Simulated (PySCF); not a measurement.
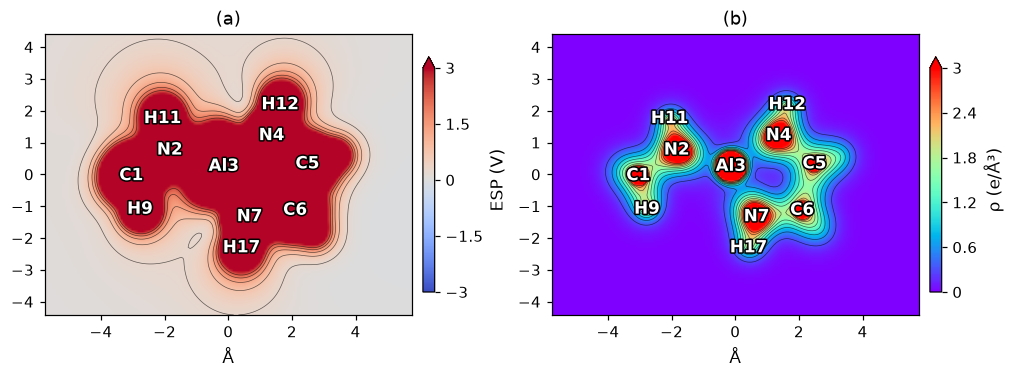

Figure. C3H10AlN3 (SMILES C[NH][Al]1[NH]CC[NH]1). (a) electrostatic potential; (b) total electron density on the plane of atoms Al3, N2 and H11.

Geometry: GFN2-xTB.

The calculation used PBE0/pcSseg-1, SCF density, gas phase, non-relativistic (PySCF).

The calculation's input:

```
{"job": {"kind": "nmr", "xc": "PBE0", "basis": "pcSseg-1"}, "charge": 0, "multiplicity": 1}
C      3.206815    -0.034687     0.292786
N      1.993603    -0.836887     0.285653
Al     0.291142    -0.327713     0.283904
N     -1.207607    -1.286891     0.388901
C     -2.327270    -0.398748     0.094287
C     -1.938704     1.058743     0.416548
N     -0.512855     1.259421     0.170519
H      3.814315    -0.229249     1.184119
H      2.930885     1.018964     0.290121
H      3.824468    -0.229840    -0.591013
H      2.212927    -1.826306     0.283863
H     -1.482302    -2.257136     0.386458
H     -2.610006    -0.462031    -0.965823
H     -3.209510    -0.668834     0.688420
H     -2.187581     1.264977     1.466787
H     -2.542227     1.731269    -0.205820
H     -0.263091     2.236976     0.169841
```

Launched as:

```sh
OMP_NUM_THREADS=1 python probes_run.py task.json out
```

Describe what can be read from this map.

- The section cuts through C, N, Al and H sites.
- C–N (1.45 Å): the density is about 1.9 e/Å³ at the midpoint.
- C–C (1.54 Å): ρ is about 1.6 e/Å³ halfway.
- Al–N (1.78 Å): the density is about 0.82 e/Å³ at the midpoint.
- N–H (1.01 Å): ρ at the midpoint is about 2.8 e/Å³.
- C–H (1.09 Å): ρ at the midpoint is about 2 e/Å³.
- The potential has no marked negative region in this plane.

Cost: the PBE0/pcSseg-1 NMR shielding run behind this (17 atoms in its input) took 33 s of wall time on one thread of Arm Neoverse V1, with a peak memory of 0.8 GiB. The host was shared with other jobs.
